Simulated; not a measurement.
# Interface layers in NbN/MoS2/NbN, part 3 of 7

Aim: how does a layer inserted at one face change the conductance of NbN/MoS2/NbN? Both electrodes are NbN rock salt(111); the barrier is MoS2 2H layers (two layers in the relaxed core). In the first transport cell, after relaxation, the nearest pair of electrode and barrier is N–S at 3.30 Å, at a slant, too long for a bond, at the lower face and N–S at 3.30 Å, at a slant, too long for a bond, at the upper one. A gap without bonds adds to the barrier. Added layers are forced onto the same net, whatever their own spacing. All share a net of side 3.125 Å, which strains the lower electrode by +0.0 % and the barrier by -1.4 %, against typed lattice constants near PBE's. The first steps treat the bulk electrodes alone.

PBE+D3(BJ) DFT, plane waves, PAW files (the session's first sound run).

So far. Step 3 (Relaxing the interfaces, 14 atoms, spin none, start …): The largest force component on a free atom ends at 0.028 eV/Å. At one or more of this run's solves the program warned of density in the dipole ramp over its bound, where dipole, forces and levels can be off.

### 4. T(E) of the junction, inserted clean, atomic planes in the barrier 6

This step: PBE DFT, plane waves, PAW files; ballistic transmission by layer matching between semi-infinite leads.

System of this step: NbN/MoS2/NbN. The cell holds 36 atoms: 16 N, 14 Nb, 4 S and 2 Mo. Cell: a = 3.125 Å, b = 3.125 Å, c = 63.067 Å, α = 90.0°, β = 90.0°, γ = 120.0°. Regions: left electrode, 15 atoms (8 N and 7 Nb); barrier, 6 atoms (4 S and 2 Mo); right electrode, 15 atoms (8 N and 7 Nb). Vacuum lies along c.

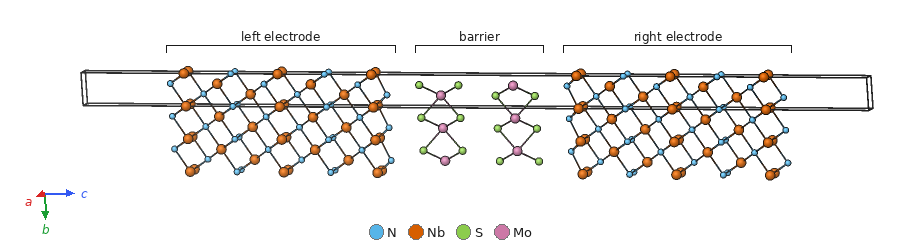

The cell of this step (nitrogen blue, niobium orange, sulfur green, molybdenum pink). 1×3×1 cells are drawn. Some periodic images of atoms are drawn too.

The relaxed core is set between ideal electrode layers (this cell holds 6 atomic planes between the electrodes; where that differs from the relaxed slab, whole periods were copied in or cut out without a new relaxation), which the solver continues as semi-infinite leads. A wide energy window on a coarse mesh (12×12) shows where the Fermi level lies against the barrier's bands; the projected density of states shows how far the metals' states reach in.

Contents of input.yaml:

```yaml
crystal:
  lattice:
    - [3.125, 0.0, 0.0]
    - [-1.5625, 2.7063293868, 0.0]
    - [0.0, 0.0, 63.0673474734]
  atoms:
    - { symbol: "N", position: [0.66666667, 0.33333333, 0.1109924593] }
    - { symbol: Nb, position: [0.0, 0.0, 0.1308702744] }
    - { symbol: "N", position: [0.33333333, 0.66666667, 0.1507480894] }
    - { symbol: Nb, position: [0.66666667, 0.33333333, 0.1706259045] }
    - { symbol: "N", position: [0.0, 0.0, 0.1905037195] }
    - { symbol: Nb, position: [0.33333333, 0.66666667, 0.2103815345] }
    - { symbol: "N", position: [0.66666667, 0.33333333, 0.2302593496] }
    - { symbol: Nb, position: [0.0, 0.0, 0.2501371646] }
    - { symbol: "N", position: [0.33333333, 0.66666667, 0.2700149797] }
    - { symbol: Nb, position: [0.66666667, 0.33333333, 0.2898927947] }
    - { symbol: "N", position: [0.0, 0.0, 0.3097706097] }
    - { symbol: Nb, position: [0.33333333, 0.66666667, 0.3296484248] }
    - { symbol: "N", position: [0.66666667, 0.33333333, 0.3495262398] }
    - { symbol: Nb, position: [0.0, 0.0, 0.3694040549] }
    - { symbol: "N", position: [0.33333333, 0.66666667, 0.3840147254] }
    - { symbol: S, position: [0.66666667, 0.33333333, 0.4277772938] }
    - { symbol: Mo, position: [0.33333333, 0.66666667, 0.4527254065] }
    - { symbol: S, position: [0.66666667, 0.33333333, 0.4776283329] }
    - { symbol: S, position: [0.33333333, 0.66666667, 0.5223718686] }
    - { symbol: Mo, position: [0.66666667, 0.33333333, 0.5472747856] }
    - { symbol: S, position: [0.33333333, 0.66666667, 0.5722229114] }
    - { symbol: "N", position: [0.66666667, 0.33333333, 0.6159852777] }
    - { symbol: Nb, position: [0.0, 0.0, 0.6305959451] }
    - { symbol: "N", position: [0.33333333, 0.66666667, 0.6504737602] }
    - { symbol: Nb, position: [0.66666667, 0.33333333, 0.6703515752] }
    - { symbol: "N", position: [0.0, 0.0, 0.6902293903] }
    - { symbol: Nb, position: [0.33333333, 0.66666667, 0.7101072053] }
    - { symbol: "N", position: [0.66666667, 0.33333333, 0.7299850203] }
    - { symbol: Nb, position: [0.0, 0.0, 0.7498628354] }
    - { symbol: "N", position: [0.33333333, 0.66666667, 0.7697406504] }
    - { symbol: Nb, position: [0.66666667, 0.33333333, 0.7896184655] }
    - { symbol: "N", position: [0.0, 0.0, 0.8094962805] }
    - { symbol: Nb, position: [0.33333333, 0.66666667, 0.8293740955] }
    - { symbol: "N", position: [0.66666667, 0.33333333, 0.8492519106] }
    - { symbol: Nb, position: [0.0, 0.0, 0.8691297256] }
    - { symbol: "N", position: [0.33333333, 0.66666667, 0.8890075407] }
kpoints:
  mp_grid: { grid: [12, 12, 1] }
scf:
  occupations: { method: fermi_dirac, width: 0.1 }
  max_iter: 150
hamiltonian:
  xc: pbe
output:
  transmission:
    kmesh: [12, 12]
    e_range: [-4, 2]
    de: 0.1
    leads: [[6, 8], [28, 30]]
  dos: { projected: true, e_range: [-6, 5], de: 0.05 }
  write_potential: true
  write_density: true
  volumetric_format: npy
```

The run is started by

```console
> dft run input.yaml --threads 8 --pin off --max-ram 24576MiB --backend cpu --events-out ev --progress --plain --runs-dir out
```

Numbers of over 12 decimals in the logs are rounded to 6 here.

What it wrote:

```text
Warning: the atoms were moved onto the symmetric positions of the space group found under crystal.symmetry.tolerance 1.0e-5 (fractional; no operation is sought that the atoms, as they stand in a round, miss by more than twice it, and no atom is moved by as much as it), and the run uses the moved positions. Before a round's move an operation carried an atom to 1.08e-5 Å from where it should land, the largest such dist [...]
[...]
Crystal: 36 atoms, lattice volume = 533.378 Å³
Basis set: ecut = 420 eV, 10351 PW (Γ)
Bands: 193, of which v1, the nominal top of the filled ones, is band 157 counted from 1 (156 counted from 0)
Symmetry: 12 space group operations
[...]
k-points: 19 of 144
[...]
SCF iter   1: F=—  HF=-83425.972050 eV  |F-HF|=—  |Δ(HF+E_count)|=         —  Δρ=6.24e-3  dr2=4.18e0  ethr=1.77e-3  ⟨swp⟩=7.6  Hψ=17198  notcnv=0
[...]
SCF iter  16: F=-83425.859398 eV  HF=-83425.859398 eV  |F-HF|=3.96e-8  |Δ(HF+E_count)|=   4.16e-9  Δρ=1.88e-6  dr2=4.54e-8  ethr=3.18e-11  ⟨swp⟩=5.7  Hψ=12837  notcnv=0
SCF 1 converged in 16 iterations: F = -83425.859398 eV  dr2 = 4.54e-8
[...]
transmission: 134 of 1273 steps passed
transmission: 261 of 1273 steps passed
[...]
transmission: 1273 of 1273 steps passed
WARN: The output density's exchange-correlation potential varies sharply where the density is thin. Do not read a vacuum level from v_tot or v_xc, or from such a field of the output density. On a cell that repeats whose density bears no net charge and no dipole along the vacuum's axis use v_es (v_loc + v_h of the components); under efield.dipole_correction with no amplitude use v_es + v_field, which holds any externa [...]
SCF converged after 16 iterations
Free energy (F): -83425.859398 eV
[...]
Internal energy: -83425.424377 eV  (E = F + TS)
E sigma→0 (E₀):  -83425.641888 eV
Entropy (-TS):   -0.435021 eV (-12.084 meV/atom)
Fermi energy:    12.093236 eV
[...]
--- Band table (eV; the first three rows and the last of 19) ---
  k-point 0: bands = [... 153 lower, 10.7976, 11.1181, 11.1608, 11.3072, 11.3072, 11.3072, 11.3072, 11.4607, ... 32 higher]
  k-point 1: bands = [... 153 lower, 11.0999, 11.2601, 11.2999, 11.3904, 11.4213, 11.4945, 11.5217, 11.5217, ... 32 higher]
  k-point 2: bands = [... 153 lower, 11.3823, 11.3827, 11.4557, 11.4557, 11.4985, 11.9376, 11.9378, 11.9711, ... 32 higher]
  k-point 18: bands = [... 153 lower, 11.9036, 12.0357, 12.0357, 12.1075, 12.1075, 12.5208, 12.5240, 12.6630, ... 32 higher]
--- Transmission ---
  basis      : 73 plane waves across, 67 finite elements along
  points     : 19, standing for a mesh of 12 x 12
  energies   : 61 from -4.000000 to 2.000000 eV about the Fermi level, 0.100000 eV apart; the leads are filled to 0.000000 eV, and channels, transmission and decay are at 0.000000 eV
  crystal 0  : Nb1N1, at the sites [6, 8], period 2.5073 Å, over 17.55 Å; its Hamiltonian steps by up to 54.7 meV: too much for a lead, lay more layers or, if its atoms are ordered, name the step of that order
    offset         : up to 0.0000 Å between an atom of the period and one for which it stands
    channels       : 1.763889e0 a spin
    conductance    : none, the energies end too early or step too widely for 300 K: set another output.transmission.e_range or a lower de, or, where they end at an eighth of basis.ecutwfc, a higher one
    slowest decay  : 0.0242 /Å at (0.3333, 0.3333)
[...]
channels       : 1.763889e0 a spin
[...]
slowest decay  : 0.0261 /Å at (0.3333, 0.3333)
  junction   : crystal 0 to crystal 1, 15.66 to 47.18 Å
    transmission   : 4.802202e-4 a spin
[...]
```

Wall time 65 s (8 threads of Arm Neoverse V2, shared host); peak memory 5.2 GiB; 8 min of CPU time.

Numbers from this step:

* free energy: -83425.8594 eV
* Fermi energy: 12.09 eV
* level to which the leads are filled: 0 eV from the Fermi level
* transmission at the Fermi level (a spin, zone mean): 4.80e-4
* channels of the lower lead: 1.764
* channels of the upper lead: 1.764
* potential step in the lower lead: 54.7 meV
* potential step in the upper lead: 25.9 meV

One spin. Transmission, zone mean against energy, zero at the Fermi level:

```
energy (eV)  transmission, zone mean
    -4.0000                  0.00431
    -3.8000                   0.0365
    -3.5000                  0.00288
    -3.3000                  0.00494
    -3.0000                  0.00778
    -2.9000                    0.118
    -2.8000                   0.0399
    -2.7000                   0.0735
    -2.5000                  0.00163
    -2.3000                    0.105
    -2.2000                    0.120
    -2.0000                   0.0215
    -1.8000                   0.0104
    -1.7000                   0.0711
    -1.5000                   0.0454
    -1.3000                   0.0332
    -1.2000                    0.161
    -1.0000                   0.0291
    -0.8000                   0.0474
    -0.5000                   0.0180
    -0.3000                   8.8e-4
     0.0000                   4.8e-4
     0.2000                   8.1e-5
     0.5000                   4.6e-5
     0.7000                   8.3e-5
     1.0000                   2.6e-4
     1.2000                  0.00235
     1.5000                   0.0224
     1.7000                   0.0368
     2.0000                    0.109
```

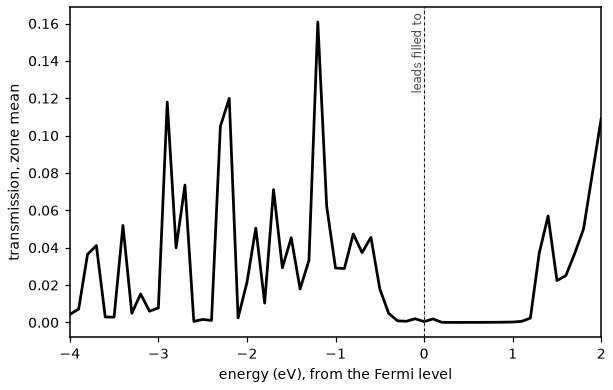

Transmission, zone mean, plotted against energy.

One spin. Open channels, zone mean against energy, zero at the Fermi level:

```
energy (eV)  lower lead  upper lead
    -4.0000       0.188       0.188
    -3.8000        0.25        0.25
    -3.5000       0.333       0.333
    -3.3000       0.403       0.403
    -3.0000       0.438       0.438
    -2.8000       0.646       0.646
    -2.5000       0.729       0.729
    -2.3000       0.854       0.854
    -2.0000       0.951       0.951
    -1.8000        1.17        1.25
    -1.5000        1.33        1.33
    -1.3000        1.42        1.42
    -1.0000        1.46        1.46
    -0.8000        1.54        1.54
    -0.5000        1.83        1.83
    -0.3000        1.83        1.83
     0.0000        1.76        1.76
     0.2000        1.97        1.97
     0.5000        1.93        1.93
     0.7000        2.26        2.26
     1.0000        2.31        2.31
     1.2000        2.60        2.60
     1.5000        2.70        2.66
     1.7000        2.81        2.81
     2.0000        2.65        2.65
```

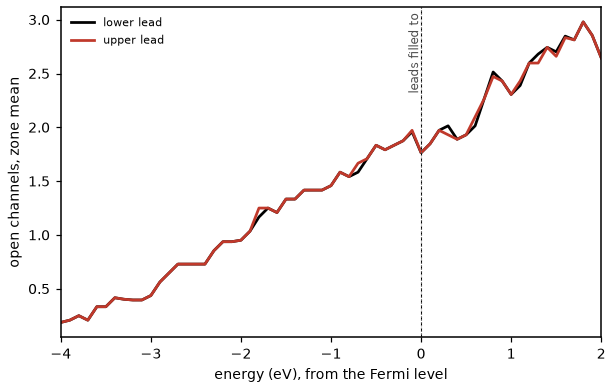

Open channels, zone mean, plotted against energy.

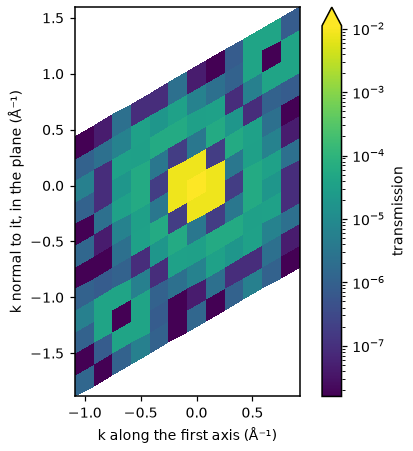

Transmission over k1 and k2. At 0.0000 eV from the Fermi level; zeros and values more than six decades under the largest are shown at that floor.

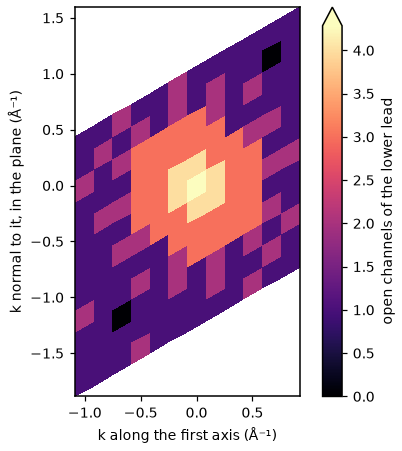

Open channels of the lower lead over k1 and k2. At 0.0000 eV from the Fermi level.

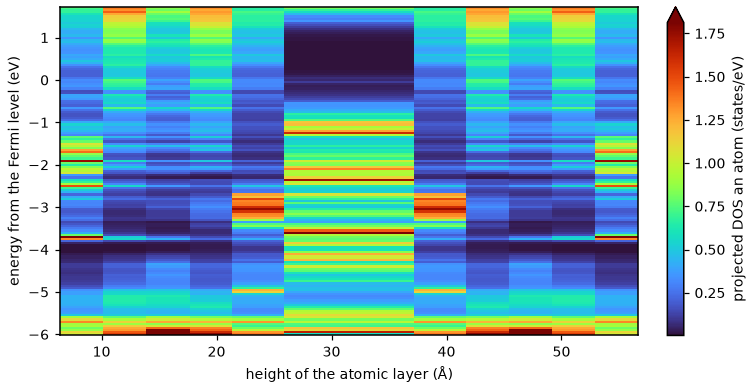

Projected DOS an atom over height of the atomic layer and energy from the Fermi level. Layers: N Nb N Nb N Nb N Nb N Nb N Nb N Nb N S Mo S S Mo S N Nb N Nb N Nb N Nb N Nb N Nb N Nb N; projections on atoms miss part of the total, and the computed bands can run out at the top of the range; a column is the mean of 3 neighbouring layers, the last of those left over.

At the Fermi level the transmission is 4.8e-4, as a zone mean for one spin on this coarse mesh. At the Fermi level the layers of this cell's barrier hold from 0.015 to 0.085 states an eV and atom. In the worse lead the potential repeats within 55 meV, which the program flags as too much for a lead, so G carries that doubt.

### 5. Conductance on a fine mesh, inserted clean, atomic planes in the barrier 6

The conductance needs T(E) within ten thermal energies of the Fermi level, on steps under 1.5 kT, and a finer mesh (30×30), since the current can rest on few wavevectors.

input.yaml, as its differences from that of step 4:

```diff
@@ -51,9 +51,5 @@
   transmission:
-    kmesh: [12, 12]
-    e_range: [-4, 2]
-    de: 0.1
+    kmesh: [30, 30]
+    e_range: [-0.26, 0.27]
+    de: 0.0375
     leads: [[6, 8], [28, 30]]
-  dos: { projected: true, e_range: [-6, 5], de: 0.05 }
-  write_potential: true
-  write_density: true
-  volumetric_format: npy
```

What it wrote:

```text
[...]
Crystal: 36 atoms, lattice volume = 533.378 Å³
Basis set: ecut = 420 eV, 10351 PW (Γ)
Bands: 193, of which v1, the nominal top of the filled ones, is band 157 counted from 1 (156 counted from 0)
Symmetry: 12 space group operations
[...]
k-points: 19 of 144
[...]
SCF iter   1: F=—  HF=-83425.972050 eV  |F-HF|=—  |Δ(HF+E_count)|=         —  Δρ=6.24e-3  dr2=4.18e0  ethr=1.77e-3  ⟨swp⟩=7.6  Hψ=17198  notcnv=0
[...]
SCF iter  16: F=-83425.859398 eV  HF=-83425.859398 eV  |F-HF|=3.96e-8  |Δ(HF+E_count)|=   4.16e-9  Δρ=1.88e-6  dr2=4.54e-8  ethr=3.18e-11  ⟨swp⟩=5.7  Hψ=12837  notcnv=0
SCF 1 converged in 16 iterations: F = -83425.859398 eV  dr2 = 4.54e-8
[...]
transmission: 539 of 5369 steps passed
transmission: 1078 of 5369 steps passed
[...]
transmission: 5369 of 5369 steps passed
SCF converged after 16 iterations
Free energy (F): -83425.859398 eV
[...]
Internal energy: -83425.424377 eV  (E = F + TS)
E sigma→0 (E₀):  -83425.641888 eV
Entropy (-TS):   -0.435021 eV (-12.084 meV/atom)
Fermi energy:    12.093236 eV
[...]
--- Band table (eV; the first three rows and the last of 19) ---
  k-point 0: bands = [... 153 lower, 10.7976, 11.1181, 11.1608, 11.3072, 11.3072, 11.3072, 11.3072, 11.4607, ... 32 higher]
  k-point 1: bands = [... 153 lower, 11.0999, 11.2601, 11.2999, 11.3904, 11.4213, 11.4945, 11.5217, 11.5217, ... 32 higher]
  k-point 2: bands = [... 153 lower, 11.3823, 11.3827, 11.4557, 11.4557, 11.4985, 11.9376, 11.9378, 11.9711, ... 32 higher]
  k-point 18: bands = [... 153 lower, 11.9036, 12.0357, 12.0357, 12.1075, 12.1075, 12.5208, 12.5240, 12.6630, ... 32 higher]
--- Transmission ---
  basis      : 73 plane waves across, 59 finite elements along
  points     : 91, standing for a mesh of 30 x 30
  filling    : by the input's occupations and mesh, since the crystals that have channels conduct as metals do. If one of these is a semiconductor, that mesh has misplaced its level
[...]
filled         : 27.4 meV under the level at which it is neutral
    channels       : 1.815556e0 a spin
    conductance    : 1.6737e15 S/m² at 300 K; may be off by some 0.0 % by where its bands' edges are placed, 2.8 % from the k-mesh, 0.3 % from the distance to neutral
    slowest decay  : 0.0029 /Å at (0.2667, 0.1667)
[...]
filled         : 19.1 meV under the level at which it is neutral
    channels       : 1.842222e0 a spin
[...]
slowest decay  : 0.0050 /Å at (0.2667, 0.1667)
  junction   : crystal 0 to crystal 1, 15.66 to 47.18 Å
    transmission   : 5.987797e-3 a spin
    conductance    : 3.1187e12 S/m² at 300 K (5.2881e12 on every other point, 3.1253e12 on every other energy)
    error estimate : 0.2 % from the energy spacing and 0.3 % from band edges of the leads and from resonances (wavevectors taken as independent; lower de), 71.2 % from the k-mesh, 146.3 % from the steps of its leads' Hamiltonians or their offsets (lay more layers), 6.3 % from the distance to neutral
    resistance     : 3.2005e-1 Ω µm² beyond half of each lead's own
```

Wall time 1.9 min (8 threads); peak memory 4.7 GiB.

Numbers from this step:

- transmission at the Fermi level (a spin, zone mean): 0.005988
- channels of the lower lead: 1.816
- channels of the upper lead: 1.842
- ballistic conductance of the lower lead: 1.67e15 S/m²
- ballistic conductance of the upper lead: 1.68e15 S/m²
- junction conductance: 3.12e12 S/m²
- error estimates by source, in the log's order: 0.2, 0.3, 71.2, 146.3, 6.3 %
- resistance-area product beyond the leads: 0.3201 Ω um²

One spin. Table of transmission, zone mean by energy, zero at the Fermi level:

```
energy (eV)  transmission, zone mean
     -0.260                  0.00765
     -0.223                  0.00694
     -0.185                   7.7e-4
     -0.147                  0.00314
     -0.110                  0.00140
     -0.072                  0.00668
     -0.035                   8.7e-4
      0.003                  0.00599
      0.040                  0.00563
      0.077                  0.00278
      0.115                  0.00186
      0.152                   2.0e-4
      0.190                   6.8e-5
      0.228                   4.0e-5
      0.265                   3.3e-5
```

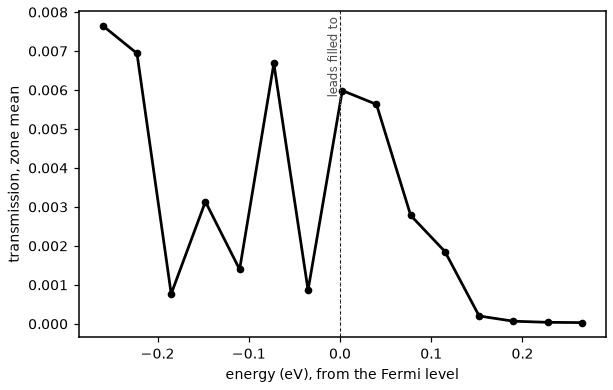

Transmission, zone mean against energy.

One spin. The open channels, zone mean by energy, zero at the Fermi level:

```
energy (eV)  lower lead  upper lead
     -0.260        1.82        1.82
     -0.223        1.85        1.87
     -0.185        1.87        1.87
     -0.147        1.89        1.89
     -0.110        1.92        1.93
     -0.072        1.86        1.84
     -0.035        1.80        1.79
      0.003        1.82        1.84
      0.040        1.82        1.84
      0.077        1.86        1.84
      0.115        1.82        1.80
      0.152        1.88        1.88
      0.190        1.87        1.88
      0.228        1.89        1.89
      0.265        1.97        1.96
```

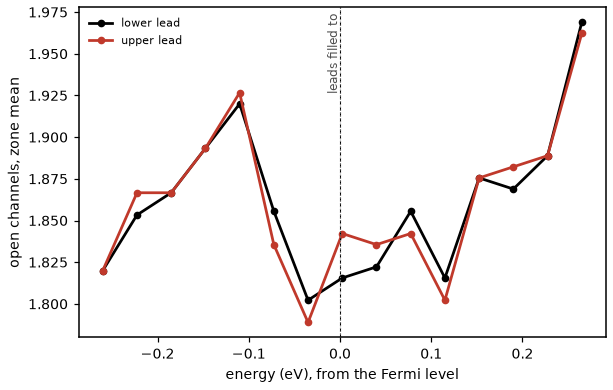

Open channels, zone mean, plotted against energy.

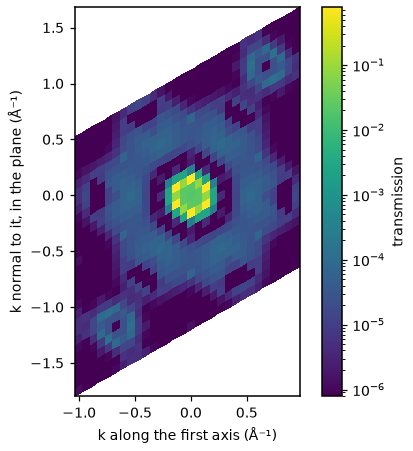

Transmission over k1 and k2. At 0.0025 eV from the Fermi level; zeros and values more than six decades under the largest are shown at that floor.

G = 3.1e12 S/m² (1/G = 0.321 Ω µm²). The largest error estimate is 146 %, from the leads' potential steps. In the worse lead the potential repeats within 55 meV, which the program flags as too much for a lead, so G carries that doubt. By hand, Landauer's formula with T at one energy: G = (e²/h) ΣT / A = 3.874e-5 S × 0.0120 / 8.457 Å² = 5.5e12 S/m², with T summed over both spins. The printed value averages T over the Fermi window and is 0.57 times this.

[end of part 3 of 7]

[Logs are printed without paths, hosts, clocks, repeated set-up lines and the standing remarks that a program may print on its own settings, such as how far it seeks lower states.]

[Hosts, paths, dates, database ids (printed as entryN), source tags and the programs' standing remarks are cut or masked in the printed files.]
